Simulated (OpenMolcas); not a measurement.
# Single-point calculation of C2H10OSi2 (part 3 of 3)

The same run, continued: C2H10OSi2, SMILES C[SiH2]O[SiH2]C; CASSCF/ANO-S-VDZP (OpenMolcas 26.06). The geometry comes from this level: GFN2-xTB.

Geometry of the input (Å):
```
C  -2.6821  0.1797  -0.1442
Si -1.2083  -0.6496  -1.0018
O  0.1559  0.1209  -0.5905
Si 1.4201  0.8750  0.0857
C  2.4840  -0.3959  1.0061
H  -2.5932  0.1297  0.9382
H  -2.7578  1.2294  -0.4165
H  -3.6165  -0.3003  -0.4198
H  -1.0591  -2.0415  -0.5670
H  -1.2904  -0.5304  -2.4587
H  2.1437  1.4841  -1.0317
H  0.8840  1.8802  1.0083
H  1.9266  -0.8812  1.8031
H  2.8383  -1.1747  0.3358
H  3.3546  0.0747  1.4531
```

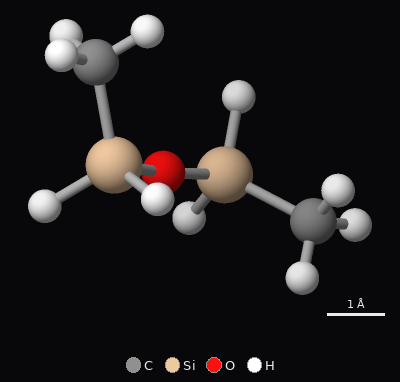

Fig. 1: The input geometry (ball-and-stick view, seen at a tilt).

What the program printed, continued:
```
               7 H7            8 H8            9 H9           10 H10          11 H11          12 H12
    7 H7       0.000000
    8 H8       1.754182        0.000000
    9 H9       3.688764        3.097361        0.000000
   10 H10      3.069342        3.101721        2.432126        0.000000
   11 H11      4.946528        6.061193        4.785839        4.229374        0.000000
   12 H12      3.964359        5.200749        4.651554        4.749646        2.430173        0.000000
   13 H13      5.596910        6.000409        3.984774        5.351178        3.698449        3.056838
   14 H14      6.136943        6.557413        4.093448        5.026950        3.069551        3.688378
   15 H15      6.495446        7.228058        5.295319        6.102817        3.102794        3.092242

              13 H13          14 H14          15 H15
   13 H13      0.000000
   14 H14      1.752214        0.000000
   15 H15      1.753720        1.753823        0.000000

                    **************************************
                    *    Valence Bond Angles / degree    *
                    **************************************
                          Atom centers                 Phi
                      6 H6       1 C1       7 H7       107.43
                      6 H6       1 C1       8 H8       107.62
                      7 H7       1 C1       8 H8       107.65
                      9 H9       2 SI2     10 H10      112.22
                     11 H11      4 SI4     12 H12      112.07
                     13 H13      5 C5      14 H14      107.42
                     13 H13      5 C5      15 H15      107.63
                     14 H14      5 C5      15 H15      107.64
--

            Nuclear Potential Energy            299.59319494 au

--- Stop Module: gateway /rc=_RC_ALL_IS_WELL_ ---

--- Start Module: seward ---

                                              &SEWARD

                       available to each process: 1.9 GB of memory, 1 thread

               SEWARD will generate:
                  Multipole Moment integrals up to order  2
                  Kinetic Energy integrals
                  Nuclear Attraction integrals (point charge)
                  One-Electron Hamiltonian integrals
                  Velocity integrals
                  Orbital angular momentum around (  0.1047   0.0982  -0.4293 )
                  Velocity quadrupole around (  0.1047   0.0982  -0.4293 )
                  RI decomposed two-electron repulsion integrals stored Cholesky style
                   - acCD auxiliary basis
                   - CD Threshold:   1.00E-04

                   Integrals are discarded if absolute value <: 1.00E-14
                   Integral cutoff threshold is set to       <: 1.00E-16

            Nuclear Potential Energy            299.59319494 au

      Basis set specifications :
      Symmetry species         a
      Basis functions          128

--- Stop Module: seward /rc=_RC_ALL_IS_WELL_ ---
--- Module seward spent 3 seconds ---

>>> COPY step2.RunFile RUNFIL2

--- Start Module: expbas ---

                                              &EXPBAS

                       available to each process: 1.9 GB of memory, 1 thread

 Header on input orbitals file:
* RASSCF average (pseudo-natural) orbitals

 Information from input runfile
           Number of symmetries    1
      Number of basis functions   43

 Information from expanded basis set runfile
           Number of symmetries    1
      Number of basis functions  128
 New orbitals have been built in file EXPORB
--- Stop Module: expbas /rc=_RC_ALL_IS_WELL_ ---

--- Start Module: rasscf ---

                                              &RASSCF

                       available to each process: 1.9 GB of memory, 1 thread

      Header of the ONEINT file:
      --------------------------

      OrdInt status: non-squared

      Cartesian coordinates in angstrom:
      -----------------------------------------------------
      No.  Label        X            Y            Z
      -----------------------------------------------------
       1   C1        -2.68208000   0.17969000  -0.14418000
       2   SI2       -1.20825000  -0.64963000  -1.00184000
       3   O3         0.15593000   0.12090000  -0.59048000
       4   SI4        1.42014000   0.87495000   0.08565000
       5   C5         2.48401000  -0.39586000   1.00608000
       6   H6        -2.59315000   0.12973000   0.93815000
       7   H7        -2.75781000   1.22940000  -0.41649000
       8   H8        -3.61648000  -0.30025000  -0.41979000
       9   H9        -1.05914000  -2.04151000  -0.56699000
      10   H10       -1.29040000  -0.53045000  -2.45867000
      11   H11        2.14369000   1.48413000  -1.03175000
      12   H12        0.88396000   1.88018000   1.00834000
      13   H13        1.92663000  -0.88124000   1.80311000
      14   H14        2.83829000  -1.17472000   0.33580000
      15   H15        3.35465000   0.07467000   1.45307000
      -----------------------------------------------------
      Nuclear repulsion energy =  299.59319494

++    Wave function specifications:
      -----------------------------

      Number of closed shell electrons          56
      Number of electrons in active shells       2
      Max number of holes in RAS1 space          0
      Max nr of electrons in RAS3 space          0
      Number of inactive orbitals               28
      Number of active orbitals                  2
      Number of secondary orbitals              98
      Spin quantum number                      0.0
      State symmetry                             1
--

++    Orbital specifications:
      -----------------------

      Symmetry species                           1
                                                 a
      Frozen orbitals                            0
      Inactive orbitals                         28
      Active orbitals                            2
      RAS1 orbitals                              0
      RAS2 orbitals                              2
      RAS3 orbitals                              0
      Secondary orbitals                        98
      Deleted orbitals                           0
      Number of basis functions                128
--

++    CI expansion specifications:
      ----------------------------

      Number of CSFs                             3
      Number of spin combinations                3
      Number of determinants                     4
      Number of root(s) required                 1
      Root chosen for geometry opt.              1
      CI root used                               1

      highest root included in the CI            1
      max. size of the explicit Hamiltonian      3
--

++    Optimization specifications:
      ----------------------------

      RASSCF algorithm: LK RI/DF
      Maximum number of macro iterations       200
      Maximum number of SX iterations          100
      Threshold for RASSCF energy            1.000E-08
      Threshold for max MO rotation          1.000E-01
      Threshold for max BLB element          1.000E-04
      Level shift parameter                  5.000E-01
      Make Quasi-Newton update
--

      The MO-coefficients are taken from the file:
      step2.ExpOrb
      Title:Basis set expanded orbital file EXPORB

      Total molecular charge    0.00

      ************************************************************************************************************************
      *                                            Wave function control section                                             *
      ************************************************************************************************************************

                                         RASSCF iterations: Energy and convergence statistics
                                         ----------------------------------------------------

          iter iter root      energy       change     param      element    value   shift minimum  type update hh:mm:ss
 Nr of preliminary CI iterations:   1
        1   1   14    1  -733.87883654    0.00E+00  -5.97E-02   27  61 1  1.91E-01*  0.00   0.00    SX    NO    0:00:00
        2   1  101    1  -734.36870194   -4.90E-01* -5.61E-02   14  31 1 -7.15E-02*  0.00   0.00    SX    NO    0:00:00
        3   1   66    1  -734.43140119   -6.27E-02*  2.98E-02   27  63 1  3.73E-02*  0.00   0.00    SX    NO    0:00:00
        4   1   23    1  -734.44263636   -1.12E-02*  2.12E-02   14  62 1  2.51E-02*  0.00   0.00    SX    NO    0:00:00
        5   1   22    1  -734.44283305   -1.97E-04* -7.71E-03   14  62 1 -2.11E-02*  0.00   0.48    SX   YES    0:00:00
        6   1   23    1  -734.44373084   -8.98E-04*  5.71E-03   14  62 1  1.35E-02*  0.00   0.71    QN   YES    0:00:00
        7   1   21    1  -734.44386334   -1.33E-04* -2.49E-03   14  62 1 -2.87E-03*  0.00   0.65    QN   YES    0:00:00
        8   1   18    1  -734.44388010   -1.68E-05*  1.09E-03   29  71 1  2.50E-04*  0.00   1.07    QN   YES    0:00:00
        9   1   17    1  -734.44388081   -7.17E-07* -2.47E-03   14  62 1 -4.15E-04*  0.00   1.35    QN   YES    0:00:00
       10   1   18    1  -734.44388123   -4.21E-07*  8.30E-04   29  71 1 -2.93E-04*  0.00   0.67    QN   YES    0:00:00
       11   1   17    1  -734.44388180   -5.66E-07* -2.40E-03   14  62 1 -3.13E-04*  0.00   1.80    QN   YES    0:00:00
       12   1   16    1  -734.44388262   -8.18E-07* -3.54E-03   27  63 1  1.03E-04*  0.00   2.50    LS   YES    0:00:00
       13   1   18    1  -734.44388302   -4.05E-07* -4.50E-03   29  71 1  2.91E-04*  0.00   0.92    QN   YES    0:00:00
       14   1   18    1  -734.44388442   -1.40E-06* -2.24E-01*  14  31 1 -3.50E-04*  0.00   2.50    QN   YES    0:00:00
       15   1   23    1  -734.44397792   -9.35E-05* -5.65E-02   14  62 1  9.16E-03*  0.00   0.94    QN   YES    0:00:00
       16   1   23    1  -734.44395276    2.52E-05* -5.94E-03   14  62 1  4.96E-03*  0.00   0.05    SX   YES    0:00:00
       17   1   22    1  -734.44408115   -1.28E-04*  1.11E-01*  29  71 1 -9.25E-04*  0.00   1.12    QN   YES    0:00:00
       18   1   22    1  -734.44436040   -2.79E-04*  9.64E-02   29  71 1 -1.50E-03*  0.00   2.50    LS   YES    0:00:00
       19   1   23    1  -734.44465204   -2.92E-04*  8.84E-02   14  62 1 -2.57E-03*  0.00   2.50    LS   YES    0:00:00
       20   1   23    1  -734.44492739   -2.75E-04*  2.17E-01*  14  62 1 -3.61E-03*  0.00   2.50    QN   YES    0:00:00
       21   1   22    1  -734.44550549   -5.78E-04*  1.33E-01*  14  62 1 -5.81E-03*  0.00   1.49    QN   YES    0:00:00
       22   1   22    1  -734.44575715   -2.52E-04*  1.08E-01*  14  62 1 -4.88E-03*  0.00   1.78    QN   YES    0:00:00
       23   1   21    1  -734.44599961   -2.42E-04*  1.05E-01*  14  62 1 -4.26E-03*  0.00   1.98    QN   YES    0:00:00
       24   1   21    1  -734.44625903   -2.59E-04*  5.24E-02   14  31 1  2.58E-03*  0.00   1.74    QN   YES    0:00:00
       25   1   21    1  -734.44651243   -2.53E-04*  6.21E-02   27  63 1  1.69E-03*  0.00   1.75    QN   YES    0:00:00
       26   1   21    1  -734.44678523   -2.73E-04*  4.60E-02   27  63 1  4.01E-03*  0.00   1.52    QN   YES    0:00:00
       27   1   21    1  -734.44694607   -1.61E-04* -2.36E-02   27  63 1  4.01E-03*  0.00   1.23    QN   YES    0:00:00
       28   1   20    1  -734.44703626   -9.02E-05*  5.62E-02   27  63 1  2.19E-03*  0.00   1.17    QN   YES    0:00:00
       29   1   19    1  -734.44710109   -6.48E-05*  1.21E-02   27  30 1  8.22E-04*  0.00   1.24    QN   YES    0:00:00
       30   1   18    1  -734.44711754   -1.64E-05*  9.61E-03   14  62 1 -7.23E-04*  0.00   1.32    QN   YES    0:00:00
       31   1   16    1  -734.44712152   -3.98E-06* -4.08E-03   27  63 1 -2.40E-04*  0.00   1.31    QN   YES    0:00:00
       32   1   15    1  -734.44712232   -7.97E-07* -2.19E-03   29  54 1  8.86E-05   0.00   1.33    QN   YES    0:00:00
       33   1   14    1  -734.44712253   -2.11E-07* -1.37E-03   27  30 1  8.23E-05   0.00   1.47    QN   YES    0:00:00
       34   1   13    1  -734.44712263   -1.07E-07* -1.05E-03   27  30 1  5.68E-05   0.00   1.54    QN   YES    0:00:00
       35   1   13    1  -734.44712269   -6.08E-08* -6.51E-04   29  61 1  2.49E-05   0.00   1.54    QN   YES    0:00:00
       36   1   12    1  -734.44712273   -3.22E-08* -5.93E-04   27  30 1 -1.94E-05   0.00   1.61    QN   YES    0:00:00
       37   1   13    1  -734.44712275   -2.50E-08* -1.16E-03   27  30 1 -3.27E-05   0.00   2.19    QN   YES    0:00:00
       38   1   13    1  -734.44712280   -4.34E-08* -2.77E-03   27  30 1 -4.13E-05   0.00   2.36    QN   YES    0:00:00
       39   1   14    1  -734.44712289   -9.43E-08* -6.86E-03   29  61 1 -5.67E-05   0.00   2.50    QN   YES    0:00:00
       40   1   15    1  -734.44712311   -2.19E-07* -1.43E-02   29  34 1  9.28E-05   0.00   2.33    QN   YES    0:00:00
       41   1   15    1  -734.44712354   -4.28E-07*  2.14E-02   29  53 1  1.40E-04*  0.00   1.99    QN   YES    0:00:00
       42   1   16    1  -734.44712415   -6.09E-07*  1.88E-02   29  53 1  1.59E-04*  0.00   1.63    QN   YES    0:00:00
       43   1   15    1  -734.44712477   -6.22E-07*  8.37E-03   29  53 1  1.16E-04*  0.00   1.74    QN   YES    0:00:00
       44   1   13    1  -734.44712515   -3.83E-07*  1.75E-03   29  53 1  2.86E-05   0.00   1.23    QN   YES    0:00:00
       45   1   10    1  -734.44712517   -1.94E-08* -1.24E-04   27  30 1  9.41E-06   0.00   1.11    QN   YES    0:00:00
       46   1    8    1  -734.44712517   -8.57E-10  -9.23E-05   14  62 1 -2.45E-06   0.00   1.34    QN   YES    0:00:00
      Convergence after 46 iterations
       47   1    8    1  -734.44712517   -1.37E-10  -9.23E-05   14  62 1 -8.77E-07   0.00   1.34    QN   YES    0:00:00

      ************************************************************************************************************************
                                                      Wave function printout:
                       occupation of active orbitals, and spin coupling of open shells (u,d: Spin up or down)
      ************************************************************************************************************************

      Note: transformation to natural orbitals
      has been made, which may change the order of the CSFs.

      printout of CI-coefficients larger than  0.05 for root  1
      energy=    -734.447125
      conf/sym  11     Coeff  Weight
             1  20   0.99653 0.99307
             3  02  -0.08327 0.00693

      Natural orbitals and occupation numbers for root  1
      sym 1:   1.986132   0.013868

      ************************************************************************************************************************
      *                                                    Final results                                                     *
      ************************************************************************************************************************

++    Final optimization conditions:
      ------------------------------

      Average CI energy                            -734.44712517
      RASSCF energy for state  1                   -734.44712517
      Super-CI energy                                -0.00000000
      RASSCF energy change                           -0.00000000
      Max change in MO coefficients               1.316E-04
      Max non-diagonal density matrix element    -9.234E-05
      Maximum BLB matrix element                 -8.773E-07
      (orbital pair  14,  62 in symmetry   1)
      Norm of electronic gradient            4.220E-06
--

      Final state energy(ies):
      ------------------------

::    RASSCF root number  1 Total energy:   -734.44712517
      Von Neumann Entropy (Root   1) =  0.05970

      Mulliken population analysis for root number:  1
      -----------------------------------------------

++    Molecular charges:
      ------------------

      Mulliken charges per centre
      ---------------------------

                C1      SI2     O3      SI4     C5      H6      H7      H8      H9      H10     H11     H12
      Total    6.2190 13.4659  8.7628 13.4681  6.2149  0.9216  0.9228  0.9129  1.0910  1.0846  1.0846  1.0922

      N-E     -0.2190  0.5341 -0.7628  0.5319 -0.2149  0.0784  0.0772  0.0871 -0.0910 -0.0846 -0.0846 -0.0922

                H13     H14     H15
      Total    0.9210  0.9224  0.9161

      N-E      0.0790  0.0776  0.0839

      Total electronic charge=   58.000000

      Total            charge=   -0.000000
--

      Expectation values of various properties for root number:  1
      -----------------------------------------------------------

++    Molecular properties:
      ---------------------

      Charge (e):
                      =   -0.0000
      Dipole Moment (debye):
      Origin of the operator (angstrom)=    0.0554    0.0520   -0.2272
                   X= -2.0648E-01               Y= -1.1882E-01               Z=  7.0479E-01           Total=  7.4397E-01
      Quadrupole Moment (debye*angstrom):
      Origin of the operator (angstrom)=    0.0554    0.0520   -0.2272
                  XX= -4.5850E+01              XY=  1.8757E-01              XZ=  1.0662E+00              YY= -4.9730E+01
                  YZ=  2.5329E-02              ZZ= -4.9529E+01
      In traceless form (debye*angstrom)
                  XX=  3.7792E+00              XY=  2.8135E-01              XZ=  1.5994E+00              YY= -2.0402E+00
                  YZ=  3.7993E-02              ZZ= -1.7390E+00
--

      LoProp population analysis for root number:  1
      -----------------------------------------------

++    LoProp analysis:
      ----------------

++    Static properties:
      ------------------

      LoProp Charges per center

                   C1       SI2      O3       SI4      C5       H6       H7       H8       H9       H10
      Nuclear      6.0000  14.0000   8.0000  14.0000   6.0000   1.0000   1.0000   1.0000   1.0000   1.0000
      Electronic  -6.6765 -12.8892  -8.9370 -12.8886  -6.6754  -0.8704  -0.8691  -0.8694  -1.1807  -1.1763

      Total       -0.6765   1.1108  -0.9370   1.1114  -0.6754   0.1296   0.1309   0.1306  -0.1807  -0.1763

                   H11      H12      H13      H14      H15
      Nuclear      1.0000   1.0000   1.0000   1.0000   1.0000
      Electronic  -1.1763  -1.1820  -0.8703  -0.8687  -0.8701

      Total       -0.1763  -0.1820   0.1297   0.1313   0.1299
--

      Natural Bond Order analysis for root number:  1

++    Natural Bond Order analysis
      ---------------------------
      Based on LoProp computed density
      -------------------------------------------------------------------------------------
      Atom A       Atom B       Bond Order | Atom A       Atom B       Bond Order
        C1           SI2            0.780  |   SI4          C5             0.778
      -------------------------------------------------------------------------------------
      NBO located      3.117 electrons involved in    2 bonds.
      NBO located      0.982 non-bonded electrons on atom C1
      NBO located      0.973 non-bonded electrons on atom SI2
      NBO located      0.997 non-bonded electrons on atom SI2
      NBO located      0.999 non-bonded electrons on atom SI2
      NBO located      1.000 non-bonded electrons on atom SI2
      NBO located      1.000 non-bonded electrons on atom SI2
      NBO located      1.001 non-bonded electrons on atom O3
      NBO located      0.943 non-bonded electrons on atom O3
      NBO located      0.973 non-bonded electrons on atom SI4
      NBO located      0.997 non-bonded electrons on atom SI4
      NBO located      0.999 non-bonded electrons on atom SI4
      NBO located      1.000 non-bonded electrons on atom SI4
      NBO located      1.000 non-bonded electrons on atom SI4
      NBO located      0.982 non-bonded electrons on atom C5
      The remaining   17.332 electrons are to be considered as diffuse
--

--

      Average orbitals are written to the RASORB file
      Natural orbitals for root   1 are written to the RASORB.1 file
      Spin density orbitals for root   1 are written to the SPDORB.1 file

--- Stop Module: rasscf /rc=_RC_ALL_IS_WELL_ ---
--- Module rasscf spent 32 seconds ---

.##################.
.# Happy landing! #.
.##################.

    Timing: Wall=39.83 User=38.03 System=1.77
```

Key numbers:

```csv
quantity,value
outcome,converged
total energy,−734.447125 hartree
CASSCF energy,−734.447125 hartree
basis functions,128
hardware,"1 thread of Arm Neoverse V1, 24 GiB of memory available, shared host"
wall time,40 s
peak memory,0.38 GiB
```

Remarks:

Also noted for this run: an active orbital turned away from the chosen space.
